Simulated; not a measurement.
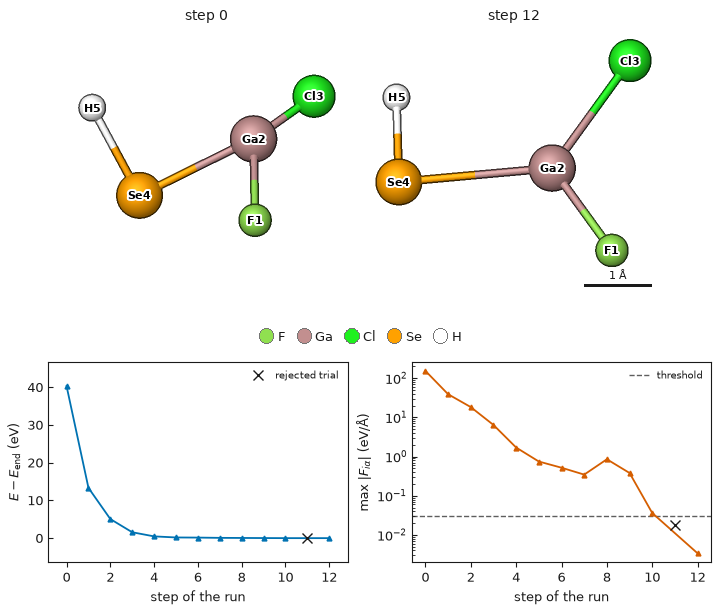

First and last geometry of a relaxation of GaHSeClF (coarse preliminary run), with the history of the run. The picture is a ball-and-stick view, seen at a tilt.

The start comes from a force field.

These are results of RKS PBE-D4/def2-SVP, not measurements. Set-up: force threshold 0.03 eV/Å; at most 200 steps.

What do the curves and the structures tell?

Answer. It converged. After 11 accepted moves (12 points after the start) the energy has fallen by 40.307 eV. The largest force component goes from 150 to 0.0034 eV/Å. The line search rejected the trial step at point 11 of the run, counted from 0. The atom that moves furthest after the best rigid fit is F1 (0.89 Å). By element the largest moves are F 0.89 Å, Se 0.81 Å, H 0.64 Å, Cl 0.56 Å, Ga 0.50 Å. Near-neighbour distances that change, for instance: F1–Se4 2.176 → 3.523 Å, Cl3–Se4 3.012 → 3.957 Å, Ga2–Cl3 1.226 → 2.149 Å, Ga2–Se4 1.930 → 2.314 Å. Bond angles that change, for instance: F1–Ga2–Se4 76.6° → 119.0°, Cl3–Ga2–Se4 144.3° → 124.9°, F1–Ga2–Cl3 131.6° → 116.1°. The run took 13 s on 4 threads of AMD EPYC 7B13 (shared host).
